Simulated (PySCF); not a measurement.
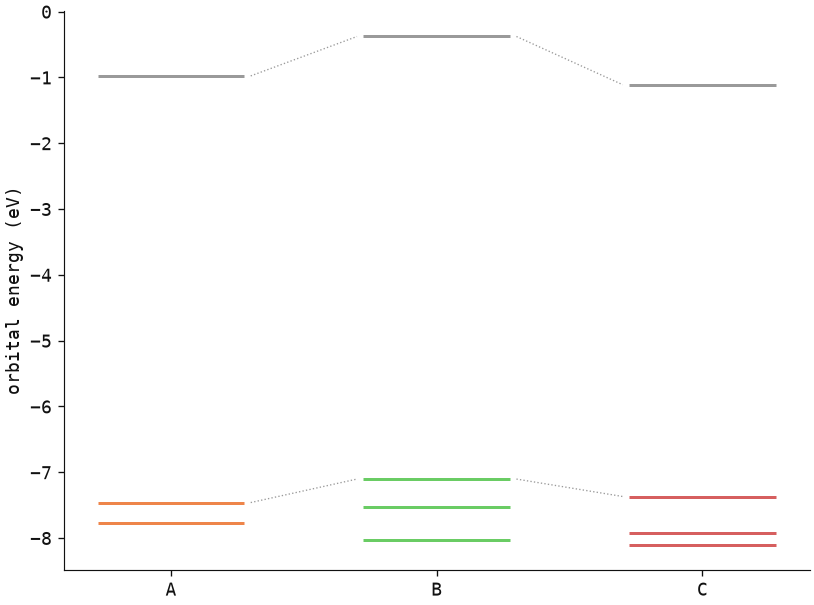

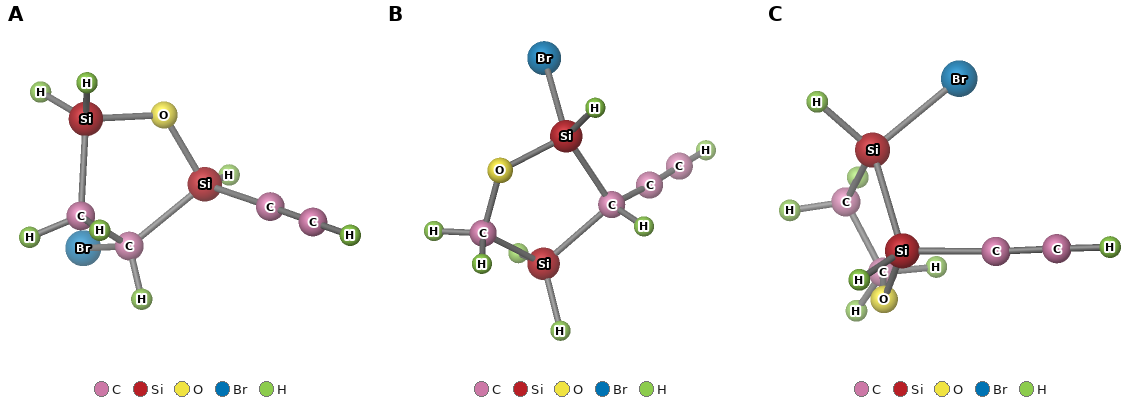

Related molecules: A is C₄H₇BrOSi₂, SMILES C#C[Si@@H]1O[SiH2]C[C@H]1Br; B is C₄H₇BrOSi₂, SMILES C#C[C@@H]1[SiH2]CO[Si@@H]1Br; C is C₄H₇BrOSi₂, SMILES C#C[Si@@H]1OCC[Si@@H]1Br. Frontier orbital energies, B3LYP/def2-SVPD in PySCF 2.14.0, at a GFN2-xTB geometry (no frequency check); drawn are at most three filled levels and, in grey, the LUMO with any level within 0.03 eV of it; dotted lines join the HOMOs and the LUMOs.

What does the change do to the frontier levels?

From A to B the HOMO rises by 0.36 eV and the LUMO rises by 0.60 eV, so the separation goes from 6.48 to 6.73 eV. From A to C the HOMO rises by 0.09 eV and the LUMO falls by 0.13 eV, so the separation goes from 6.48 to 6.26 eV.

Limits of at least one run: one conformer of a flexible molecule; spin-orbit coupling is left out, and with Br it can shift these levels and split any degenerate set; the tight-binding geometry is rougher than a DFT one and adds to the error.

Time and hardware: 3 timed runs behind this (TDDFT B3LYP/def2-SVPD; inputs of 15 atoms) needed 74 s to 2.9 min of wall time each, on one thread of AMD EPYC 7R43 or Intel Xeon at 2.5 GHz. The hosts were shared, so the times are rough.
